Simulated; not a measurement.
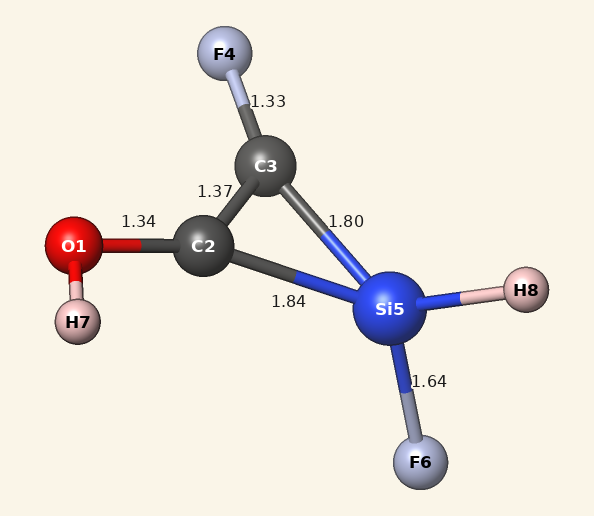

The numbers beside the sticks are distances in Å. Sticks don't show bond order. The computed structure is the end point of a PBE-D4/def2-SVP optimisation. No frequency run is at hand to confirm it as a minimum.

Assign a bond order to each marked bond.

Answer. O1–C2 single; C2–C3 double; C2–Si5 single; C3–F4 single; C3–Si5 single; Si5–F6 single.

Give the structure as SMILES.

Answer. OC1=C(F)[Si@@H]1F

Timing: the run behind this (8 atoms in its input) took 15 s of wall time on 4 threads of Arm Neoverse V1. The host was shared with other jobs. The program was a development build.
